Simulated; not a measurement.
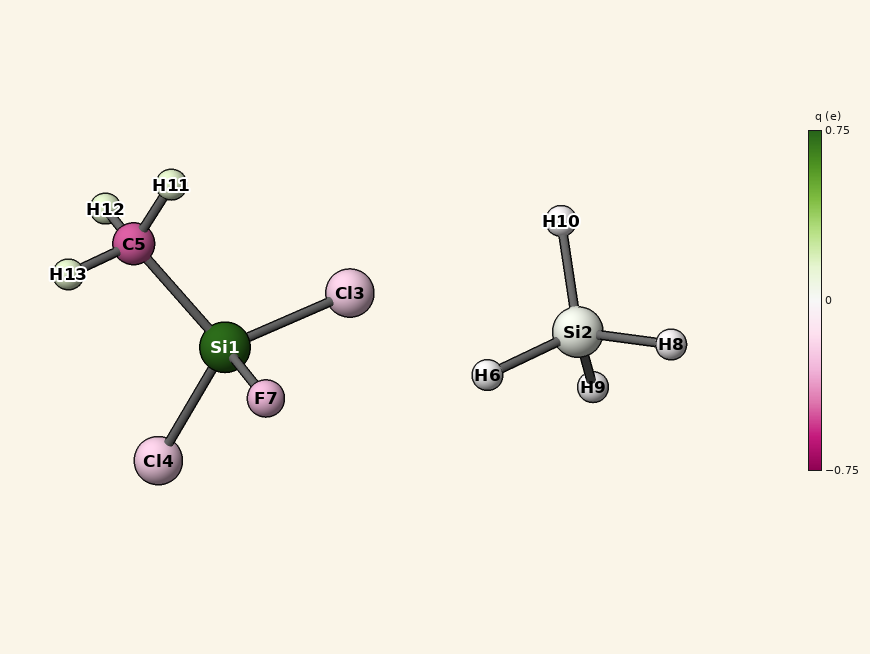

Atoms are coloured by their Mulliken charges. Computed geometry: PBE0-D4/def2-TZVP optimisation. Properties computed with RKS PBE0-D4/def2-TZVP.

Question: Which atom carries the highest charge (most positive or least negative)?

Answer: Si1 (0.73 e).

Question: And the lowest?

Answer: C5 (−0.49 e).

Give the Mulliken charges atom by atom.

```json
{"atom": "Si1", "value (e)": "0.73"}
{"atom": "Si2", "value (e)": "0.04"}
{"atom": "Cl3", "value (e)": "−0.21"}
{"atom": "Cl4", "value (e)": "−0.21"}
{"atom": "C5", "value (e)": "−0.49"}
{"atom": "H6", "value (e)": "0.00"}
{"atom": "F7", "value (e)": "−0.28"}
{"atom": "H8", "value (e)": "−0.02"}
{"atom": "H9", "value (e)": "−0.01"}
{"atom": "H10", "value (e)": "−0.02"}
{"atom": "H11", "value (e)": "0.16"}
{"atom": "H12", "value (e)": "0.16"}
{"atom": "H13", "value (e)": "0.16"}
```

Mulliken values depend strongly on the basis set and can even reverse the polarity of a bond.

Cost: the PBE0-D4/def2-TZVP vibrational analysis behind this (13 atoms in its input) took 2.9 min of wall time on one NVIDIA H100 GPU, with 4 threads of AMD EPYC 7R13. The host and GPU were shared, and the program was a development build.
